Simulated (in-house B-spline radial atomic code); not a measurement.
# Ce⁷⁺: excited configurations in jj coupling

Wanted: excitation energies of Ce⁷⁺ as differences of total energies (ΔSCF).

The numbers are computed with in-house B-spline radial atomic code version 1 (Dirac-Hartree-Fock, average of configuration, Fermi nucleus, basis-set limit), except any that are marked as measured or tabulated.

## Step 1: Starting point

```
element       : cerium (Z = 58)
charge        : +7
electrons     : 51
configuration : 1s2 2s2 2p6 3s2 3p6 3d10 4s2 4p6 4d10 5s2 5p-2 5p+1
Hamiltonian   : Dirac-Coulomb
nucleus       : Fermi, rms radius 4.877 fm
```

In configurations, a minus sign after the shell means j = l − 1/2 and a plus sign j = l + 1/2; the count of electrons follows.

Input settings:

```ini
Z = 58
electrons = 51.0
configuration = 1s2 2s2 2p6 3s2 3p6 3d10 4s2 4p6 4d10 5s2 5p-2 5p+1
hamiltonian = dirac
method = hf
spin_polarised = False
nucleus = fermi
rms_radius = 4.8771
mass_number = 140
atomic_mass = 139.905448433
speed_of_light = 137.035999084
```

The reference is known from an earlier run: -8849.959022 hartree in all. Up to eight levels, counted from the top:

```csv
orbital,occupation,energy (eV),<r> (bohr)
4s1/2,2,-411.43,0.6336
4p1/2,2,-347.93,0.6516
4p3/2,4,-327.51,0.6780
4d3/2,4,-220.87,0.7275
4d5/2,6,-217.09,0.7353
5s1/2,2,-129.17,1.409
5p1/2,2,-109.56,1.514
5p3/2,1,-106.43,1.560
```

## Step 2: Run with 1s2 2s2 2p6 3s2 3p6 3d10 4s2 4p6 4d10 5s2 5p-2 7g+1

The settings differ from step 1 so:

```diff
@@ -2,3 +2,3 @@
 electrons = 51.0
-configuration = 1s2 2s2 2p6 3s2 3p6 3d10 4s2 4p6 4d10 5s2 5p-2 5p+1
+configuration = 1s2 2s2 2p6 3s2 3p6 3d10 4s2 4p6 4d10 5s2 5p-2 7g+1
 hamiltonian = dirac
```

Results of the run (chosen fields of its result record, rounded):

```text
{
  "status": "converged",
  "scf [iteration, energy, orbital gradient]": [
    [1, -8815.6026679, 1.28],
    [2, -8841.86256106, 0.542],
    [3, -8846.21267659, 0.183],
    [4, -8846.66825775, 0.0681],
    [5, -8846.71951305, 0.019],
    [6, -8846.72604373, 0.00139],
    [7, -8846.72607115, 0.000381],
    [8, -8846.72607272, 2.68e-05],
    [9, -8846.72607273, 6.93e-07],
    [10, -8846.72607273, 5.19e-08]
  ],
  "energy [hartree]": {"total": -8846.72607273, "kinetic": 9491.84589918, "nuclear": -21352.5199508, "coulomb": 3216.86565717, "exact_exchange": -202.917678252},
  "breit [hartree]": {"gaunt": 8.254359, "retardation": -0.8597097, "frequency_dependence": -0.09398064},
  "qed [hartree]": {"self_energy": 5.676736, "uehling": -0.8368904, "wichmann_kroll": 0.0224044},
  "recoil [hartree]": 0.02294286,
  "total_with_corrections [hartree]": -8834.54021094,
  "orbitals [hartree, bohr; first row names the columns]": [
    ["name", "occ", "eps", "<r>"],
    ["1s1/2", 2.0, -1498.9402, 0.024568],
    ["2s1/2", 2.0, -247.35649, 0.10463],
    ["2p1/2", 2.0, -233.15646, 0.088042],
    ["2p3/2", 4.0, -216.67887, 0.094208],
    ["3s1/2", 2.0, -58.137933, 0.27702],
    ["3p1/2", 2.0, -52.099379, 0.26721],
    ["3p3/2", 4.0, -48.769562, 0.27916],
    ["3d3/2", 4.0, -38.345913, 0.25052],
    ["3d5/2", 6.0, -37.640455, 0.25425],
    ["4s1/2", 2.0, -15.593103, 0.63316],
    ["4p1/2", 2.0, -13.262856, 0.65085],
    ["4p3/2", 4.0, -12.501474, 0.67735],
    ["4d3/2", 4.0, -8.5872992, 0.72546],
    ["4d5/2", 6.0, -8.4447964, 0.73294],
    ["5s1/2", 2.0, -5.0932979, 1.3887],
    ["5p1/2", 2.0, -4.3938054, 1.4869],
    ["7g9/2", 1.0, -0.66700115, 7.6858]
  ],
  "sum_r [bohr^k]": {"-1": 368.1535, "1": 31.55783, "2": 88.03903},
  "energy_minus_base [hartree]": 3.23294891,
  "energy_minus_base_with_corrections [hartree]": 3.23128861
}
```

Wall time 1.3 s (1 thread, shared host).

energy_minus_base is the energy less that of the reference run.

## Step 3: 1s2 2s2 2p6 3s2 3p6 3d10 4s2 4p-2 4p+3 4d10 5s2 5p+3 6s1

The settings differ from step 2 so:

```diff
@@ -2,3 +2,3 @@
 electrons = 51.0
-configuration = 1s2 2s2 2p6 3s2 3p6 3d10 4s2 4p6 4d10 5s2 5p-2 7g+1
+configuration = 1s2 2s2 2p6 3s2 3p6 3d10 4s2 4p-2 4p+3 4d10 5s2 5p+3 6s1
 hamiltonian = dirac
```

From the record:

```text
{
  "status": "converged",
  "scf [iteration, energy, orbital gradient]": [
    [1, -8807.24138704, 1.85],
    [2, -8829.25744945, 10.5],
    [3, -8826.46897601, 1.13],
    [4, -8833.11766871, 0.949],
    [5, -8839.97912945, 0.472],
    [6, -8840.10793762, 0.0233],
    [7, -8840.11104387, 0.00693],
    [8, -8840.11144595, 0.00145],
    [9, -8840.11148473, 0.000504],
    [10, -8840.11148719, 0.00028],
    [11, -8840.1114873, 6.44e-05],
    [12, -8840.1114873, 1.31e-05],
    [13, -8840.1114873, 6.94e-07],
    [14, -8840.1114873, 8.42e-08]
  ],
  "energy [hartree]": {"total": -8840.1114873, "kinetic": 9484.70121001, "nuclear": -21327.462116, "coulomb": 3203.25499976, "exact_exchange": -200.605581113},
  "breit [hartree]": {"gaunt": 8.241416, "retardation": -0.8578415, "frequency_dependence": -0.09379647},
  "qed [hartree]": {"self_energy": 5.678139, "uehling": -0.8371238, "wichmann_kroll": 0.02241031},
  "recoil [hartree]": 0.02295334,
  "total_with_corrections [hartree]": -8827.93532981,
  "orbitals [hartree, bohr; first row names the columns]": [
    ["name", "occ", "eps", "<r>"],
    ["1s1/2", 2.0, -1499.3681, 0.024568],
    ["2s1/2", 2.0, -247.72633, 0.10462],
    ["2p1/2", 2.0, -233.52573, 0.08804],
    ["2p3/2", 4.0, -217.05121, 0.094205],
    ["3s1/2", 2.0, -58.458162, 0.27692],
    ["3p1/2", 2.0, -52.409842, 0.26719],
    ["3p3/2", 4.0, -49.082574, 0.2794],
    ["3d3/2", 4.0, -38.673361, 0.25035],
    ["3d5/2", 6.0, -37.967914, 0.25407],
    ["4s1/2", 2.0, -15.690106, 0.62934],
    ["4p1/2", 2.0, -13.39213, 0.64827],
    ["4p3/2", 3.0, -12.133064, 0.64552],
    ["4d3/2", 4.0, -8.7203809, 0.71491],
    ["4d5/2", 6.0, -8.5429641, 0.72546],
    ["5s1/2", 2.0, -5.0720608, 1.3686],
    ["5p3/2", 3.0, -4.7457906, 1.5338],
    ["6s1/2", 1.0, -2.3652582, 2.6126]
  ],
  "sum_r [bohr^k]": {"-1": 367.7215, "1": 27.19819, "2": 30.22333},
  "energy_minus_base [hartree]": 9.84753433,
  "energy_minus_base_with_corrections [hartree]": 9.83616974
}
```

Wall time 1.4 s (1 thread, shared host).

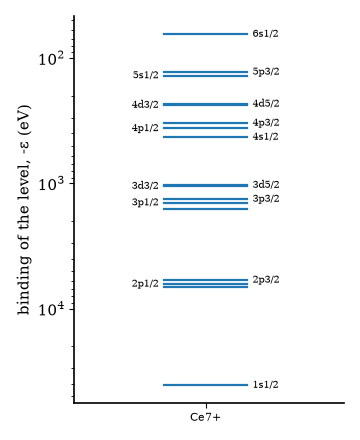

Orbital energies of this run on a logarithmic scale.

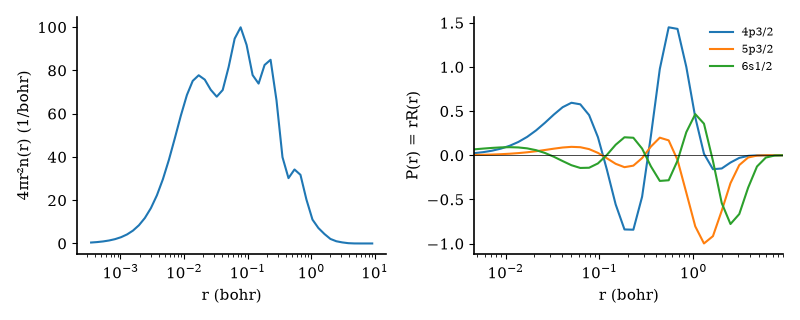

Radial density (left) and the radial functions of 4p3/2, 5p3/2, 6s1/2 (right).

Clear maxima of the radial density (full grid of the record): 0.017, 0.078, 0.23, 0.55 bohr.

X-ray form factor of the spherical density:

```csv
sinθ/λ (1/Å),f (electrons)
0,51.000
0.1,48.955
0.2,44.386
0.3,39.449
0.4,34.920
0.6,27.653
0.8,22.516
1,18.972
1.4,14.626
1.8,11.322
2.5,7.149
4,4.342
6,2.498
```

## Step 4: 1s2 2s2 2p6 3s2 3p6 3d-3 3d+6 4s2 4p6 4d10 5s2 5p+3 6d-1

The settings differ from step 3 so:

```diff
@@ -2,3 +2,3 @@
 electrons = 51.0
-configuration = 1s2 2s2 2p6 3s2 3p6 3d10 4s2 4p-2 4p+3 4d10 5s2 5p+3 6s1
+configuration = 1s2 2s2 2p6 3s2 3p6 3d-3 3d+6 4s2 4p6 4d10 5s2 5p+3 6d-1
 hamiltonian = dirac
```

From the record:

```text
{
  "status": "converged",
  "scf [iteration, energy, orbital gradient]": [
    [1, -8775.55256772, 1.44],
    [2, -8807.51016964, 0.819],
    [3, -8813.33793456, 0.236],
    [4, -8813.94467211, 0.0745],
    [5, -8814.00929674, 0.0289],
    [6, -8814.01820811, 0.00163],
    [7, -8814.01824293, 0.000343],
    [8, -8814.01824393, 2.44e-05],
    [9, -8814.01824393, 6.86e-07],
    [10, -8814.01824393, 4.18e-08]
  ],
  "energy [hartree]": {"total": -8814.01824393, "kinetic": 9458.65225222, "nuclear": -21232.6321106, "coulomb": 3158.01001594, "exact_exchange": -198.048401472},
  "breit [hartree]": {"gaunt": 8.215123, "retardation": -0.8575342, "frequency_dependence": -0.09502194},
  "qed [hartree]": {"self_energy": 5.683016, "uehling": -0.8373827, "wichmann_kroll": 0.02241754},
  "recoil [hartree]": 0.02296664,
  "total_with_corrections [hartree]": -8801.86465977,
  "orbitals [hartree, bohr; first row names the columns]": [
    ["name", "occ", "eps", "<r>"],
    ["1s1/2", 2.0, -1501.0713, 0.024569],
    ["2s1/2", 2.0, -249.48023, 0.10457],
    ["2p1/2", 2.0, -235.19753, 0.087965],
    ["2p3/2", 4.0, -218.85944, 0.094156],
    ["3s1/2", 2.0, -59.52081, 0.27553],
    ["3p1/2", 2.0, -53.333645, 0.26574],
    ["3p3/2", 4.0, -50.189952, 0.27714],
    ["3d3/2", 3.0, -39.902667, 0.25028],
    ["3d5/2", 6.0, -39.236931, 0.25156],
    ["4s1/2", 2.0, -16.110487, 0.62323],
    ["4p1/2", 2.0, -13.712558, 0.64094],
    ["4p3/2", 4.0, -12.988377, 0.66354],
    ["4d3/2", 4.0, -8.9742851, 0.70204],
    ["4d5/2", 6.0, -8.870479, 0.71189],
    ["5s1/2", 2.0, -5.173867, 1.3592],
    ["5p3/2", 3.0, -4.2683492, 1.4931],
    ["6d3/2", 1.0, -1.6501262, 3.3612]
  ],
  "sum_r [bohr^k]": {"-1": 366.0865, "1": 28.08312, "2": 35.17124},
  "energy_minus_base [hartree]": 35.9407777,
  "energy_minus_base_with_corrections [hartree]": 35.9068398
}
```

Run time: 1.2 s. Hardware: 1 thread, shared host.

## Step 5: Run with 1s2 2s2 2p6 3s2 3p6 3d10 4s2 4p6 4d10 5s1 5p-1 5p+2 6s1

The settings differ from step 4 so:

```diff
@@ -2,3 +2,3 @@
 electrons = 51.0
-configuration = 1s2 2s2 2p6 3s2 3p6 3d-3 3d+6 4s2 4p6 4d10 5s2 5p+3 6d-1
+configuration = 1s2 2s2 2p6 3s2 3p6 3d10 4s2 4p6 4d10 5s1 5p-1 5p+2 6s1
 hamiltonian = dirac
```

From the record:

```text
{
  "status": "converged",
  "scf [iteration, energy, orbital gradient]": [
    [1, -8816.52044954, 5.3],
    [2, -8836.12096042, 1.49],
    [3, -8844.88192814, 0.668],
    [4, -8845.96477204, 0.294],
    [5, -8846.51226059, 0.25],
    [6, -8847.29666465, 0.263],
    [7, -8847.35652516, 0.168],
    [8, -8847.4263914, 0.0501],
    [9, -8847.43409052, 0.0279],
    [10, -8847.44161742, 0.00364],
    [11, -8847.44171403, 0.000699],
    [12, -8847.44171744, 0.000246],
    [13, -8847.44171758, 5.57e-05],
    [14, -8847.4417176, 2.58e-06],
    [15, -8847.4417176, 1.17e-06],
    [16, -8847.4417176, 4.46e-08]
  ],
  "energy [hartree]": {"total": -8847.4417176, "kinetic": 9491.94569842, "nuclear": -21362.8668188, "coulomb": 3225.36807384, "exact_exchange": -201.888671051},
  "breit [hartree]": {"gaunt": 8.253696, "retardation": -0.8601509, "frequency_dependence": -0.09434519},
  "qed [hartree]": {"self_energy": 5.674932, "uehling": -0.8365551, "wichmann_kroll": 0.02239554},
  "recoil [hartree]": 0.02294318,
  "total_with_corrections [hartree]": -8835.25880136,
  "orbitals [hartree, bohr; first row names the columns]": [
    ["name", "occ", "eps", "<r>"],
    ["1s1/2", 2.0, -1498.7423, 0.024568],
    ["2s1/2", 2.0, -247.15669, 0.10463],
    ["2p1/2", 2.0, -232.95112, 0.088046],
    ["2p3/2", 4.0, -216.48616, 0.094207],
    ["3s1/2", 2.0, -57.942144, 0.27706],
    ["3p1/2", 2.0, -51.897473, 0.26727],
    ["3p3/2", 4.0, -48.584477, 0.27912],
    ["3d3/2", 4.0, -38.151088, 0.25053],
    ["3d5/2", 6.0, -37.450136, 0.25426],
    ["4s1/2", 2.0, -15.399825, 0.63418],
    ["4p1/2", 2.0, -13.057889, 0.65217],
    ["4p3/2", 4.0, -12.329357, 0.67655],
    ["4d3/2", 4.0, -8.3945543, 0.72439],
    ["4d5/2", 6.0, -8.2638466, 0.73323],
    ["5s1/2", 1.0, -4.733664, 1.3069],
    ["5p1/2", 1.0, -4.1985174, 1.4917],
    ["5p3/2", 2.0, -4.0352456, 1.5416],
    ["6s1/2", 1.0, -2.5982713, 2.7162]
  ],
  "sum_r [bohr^k]": {"-1": 368.3319, "1": 26.71801, "2": 29.22347},
  "energy_minus_base [hartree]": 2.51730403,
  "energy_minus_base_with_corrections [hartree]": 2.51269818
}
```

Wall time 1.6 s (1 thread, shared host).

## Step 6: Configuration 1s2 2s2 2p6 3s2 3p6 3d10 4s2 4p-1 4p+4 4d10 5s2 5p-2 5p+1 7s1

The settings differ from step 5 so:

```diff
@@ -2,3 +2,3 @@
 electrons = 51.0
-configuration = 1s2 2s2 2p6 3s2 3p6 3d10 4s2 4p6 4d10 5s1 5p-1 5p+2 6s1
+configuration = 1s2 2s2 2p6 3s2 3p6 3d10 4s2 4p-1 4p+4 4d10 5s2 5p-2 5p+1 7s1
 hamiltonian = dirac
```

From the record:

```text
{
  "status": "converged",
  "scf [iteration, energy, orbital gradient]": [
    [1, -8805.37225515, 1.35],
    [2, -8833.36246494, 0.732],
    [3, -8838.17741693, 0.223],
    [4, -8838.68118727, 0.0809],
    [5, -8838.73548457, 0.0225],
    [6, -8838.74281187, 0.00121],
    [7, -8838.74283595, 0.00037],
    [8, -8838.74283682, 2.41e-05],
    [9, -8838.74283682, 1.2e-06],
    [10, -8838.74283682, 7.22e-08]
  ],
  "energy [hartree]": {"total": -8838.74283682, "kinetic": 9482.32631878, "nuclear": -21316.6569614, "coulomb": 3196.11437437, "exact_exchange": -200.526568597},
  "breit [hartree]": {"gaunt": 8.235948, "retardation": -0.8577745, "frequency_dependence": -0.09432683},
  "qed [hartree]": {"self_energy": 5.678275, "uehling": -0.8370032, "wichmann_kroll": 0.02240697},
  "recoil [hartree]": 0.02295973,
  "total_with_corrections [hartree]": -8826.57235184,
  "orbitals [hartree, bohr; first row names the columns]": [
    ["name", "occ", "eps", "<r>"],
    ["1s1/2", 2.0, -1499.5425, 0.024568],
    ["2s1/2", 2.0, -247.88499, 0.10462],
    ["2p1/2", 2.0, -233.66642, 0.088048],
    ["2p3/2", 4.0, -217.2207, 0.094197],
    ["3s1/2", 2.0, -58.609805, 0.27689],
    ["3p1/2", 2.0, -52.529573, 0.26749],
    ["3p3/2", 4.0, -49.250212, 0.27897],
    ["3d3/2", 4.0, -38.817052, 0.2503],
    ["3d5/2", 6.0, -38.126535, 0.25404],
    ["4s1/2", 2.0, -15.815783, 0.62947],
    ["4p1/2", 1.0, -13.624714, 0.65113],
    ["4p3/2", 4.0, -12.788907, 0.67175],
    ["4d3/2", 4.0, -8.7637135, 0.71763],
    ["4d5/2", 6.0, -8.7266117, 0.72292],
    ["5s1/2", 2.0, -5.186046, 1.3657],
    ["5p1/2", 2.0, -4.4170576, 1.4584],
    ["5p3/2", 1.0, -4.3043953, 1.5019],
    ["7s1/2", 1.0, -1.4403292, 4.2273]
  ],
  "sum_r [bohr^k]": {"-1": 367.5352, "1": 28.72389, "2": 42.14907},
  "energy_minus_base [hartree]": 11.2161848,
  "energy_minus_base_with_corrections [hartree]": 11.1991477
}
```

Wall time 1.3 s (1 thread, shared host).

## Step 7: Configuration 1s2 2s2 2p6 3s2 3p6 3d10 4s2 4p-2 4p+3 4d10 5s2 5p+3 9s1

The settings differ from step 6 so:

```diff
@@ -2,3 +2,3 @@
 electrons = 51.0
-configuration = 1s2 2s2 2p6 3s2 3p6 3d10 4s2 4p-1 4p+4 4d10 5s2 5p-2 5p+1 7s1
+configuration = 1s2 2s2 2p6 3s2 3p6 3d10 4s2 4p-2 4p+3 4d10 5s2 5p+3 9s1
 hamiltonian = dirac
```

From the record:

```text
{
  "status": "converged",
  "scf [iteration, energy, orbital gradient]": [
    [1, -8805.31424719, 1.85],
    [2, -8827.8614506, 12.7],
    [3, -8823.54530679, 1.17],
    [4, -8829.61206604, 1.04],
    [5, -8838.35239092, 0.589],
    [6, -8838.44908083, 0.0342],
    [7, -8838.45332267, 0.00664],
    [8, -8838.45384951, 0.00138],
    [9, -8838.45388277, 0.00051],
    [10, -8838.45388385, 0.000214],
    [11, -8838.45388388, 4.25e-05],
    [12, -8838.45388389, 7.05e-06],
    [13, -8838.45388389, 6.07e-07],
    [14, -8838.45388389, 1.85e-07]
  ],
  "energy [hartree]": {"total": -8838.45388388, "kinetic": 9482.92015951, "nuclear": -21310.1093075, "coulomb": 3189.27287053, "exact_exchange": -200.537606423},
  "breit [hartree]": {"gaunt": 8.240729, "retardation": -0.8577839, "frequency_dependence": -0.09381588},
  "qed [hartree]": {"self_energy": 5.677329, "uehling": -0.8370104, "wichmann_kroll": 0.02240733},
  "recoil [hartree]": 0.02294935,
  "total_with_corrections [hartree]": -8826.27907909,
  "orbitals [hartree, bohr; first row names the columns]": [
    ["name", "occ", "eps", "<r>"],
    ["1s1/2", 2.0, -1499.6597, 0.024568],
    ["2s1/2", 2.0, -248.01309, 0.10462],
    ["2p1/2", 2.0, -233.81406, 0.08804],
    ["2p3/2", 4.0, -217.33947, 0.094204],
    ["3s1/2", 2.0, -58.740726, 0.27692],
    ["3p1/2", 2.0, -52.694056, 0.26718],
    ["3p3/2", 4.0, -49.366738, 0.27939],
    ["3d3/2", 4.0, -38.958307, 0.25033],
    ["3d5/2", 6.0, -38.252847, 0.25405],
    ["4s1/2", 2.0, -15.963929, 0.62931],
    ["4p1/2", 2.0, -13.668066, 0.64803],
    ["4p3/2", 3.0, -12.396461, 0.64453],
    ["4d3/2", 4.0, -8.9951599, 0.71435],
    ["4d5/2", 6.0, -8.8176038, 0.72485],
    ["5s1/2", 2.0, -5.3185701, 1.3655],
    ["5p3/2", 3.0, -5.0058176, 1.5248],
    ["9s1/2", 1.0, -0.70603318, 8.5403]
  ],
  "sum_r [bohr^k]": {"-1": 367.4223, "1": 33.08311, "2": 103.5742},
  "energy_minus_base [hartree]": 11.5051377,
  "energy_minus_base_with_corrections [hartree]": 11.4924205
}
```

Run time: 1.8 s. Hardware: 1 thread, shared host.

## Step 8: The excitation energies

| net move | configuration | energy above the reference (eV) | with Breit, QED, recoil (eV) | largest <r> (bohr) |
| --- | --- | --- | --- | --- |
| 5p1/2, 5s → 5p3/2, 6s | 1s2 2s2 2p6 3s2 3p6 3d10 4s2 4p6 4d10 5s1 5p-1 5p+2 6s1 | 68.499 | 68.374 | 2.72 |
| 5p3/2 → 7g9/2 | 1s2 2s2 2p6 3s2 3p6 3d10 4s2 4p6 4d10 5s2 5p-2 7g+1 | 87.973 | 87.928 | 7.69 |
| 4p3/2, 2×5p1/2 → 2×5p3/2, 6s | 1s2 2s2 2p6 3s2 3p6 3d10 4s2 4p-2 4p+3 4d10 5s2 5p+3 6s1 | 267.97 | 267.66 | 2.61 |
| 4p1/2 → 7s | 1s2 2s2 2p6 3s2 3p6 3d10 4s2 4p-1 4p+4 4d10 5s2 5p-2 5p+1 7s1 | 305.21 | 304.74 | 4.23 |
| 4p3/2, 2×5p1/2 → 2×5p3/2, 9s | 1s2 2s2 2p6 3s2 3p6 3d10 4s2 4p-2 4p+3 4d10 5s2 5p+3 9s1 | 313.07 | 312.72 | 8.54 |
| 3d3/2, 2×5p1/2 → 2×5p3/2, 6d3/2 | 1s2 2s2 2p6 3s2 3p6 3d-3 3d+6 4s2 4p6 4d10 5s2 5p+3 6d-1 | 978.00 | 977.07 | 3.36 |

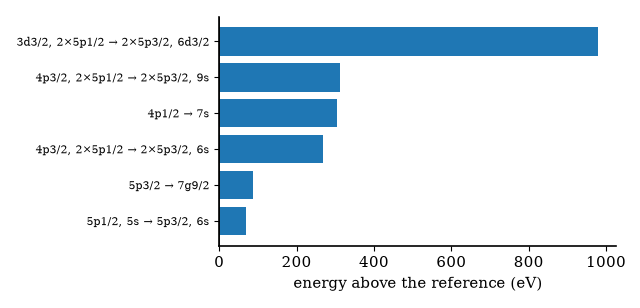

Energy of each configuration above the reference.

The lowest of them is 5p1/2, 5s → 5p3/2, 6s at 68.499 eV and the highest 3d3/2, 2×5p1/2 → 2×5p3/2, 6d3/2 at 978.00 eV. 4 of them lie more than 2 % above the ionisation threshold that Koopmans' theorem gives (106.43 eV), where such states can decay by emitting an electron. Two partly filled shells share a symmetry and can mix in the average, which may lower the energy, for: 5p1/2, 5s → 5p3/2, 6s; 4p3/2, 2×5p1/2 → 2×5p3/2, 6s; 4p3/2, 2×5p1/2 → 2×5p3/2, 9s; 3d3/2, 2×5p1/2 → 2×5p3/2, 6d3/2. These are averages over configurations, without correlation, not spectroscopic levels.
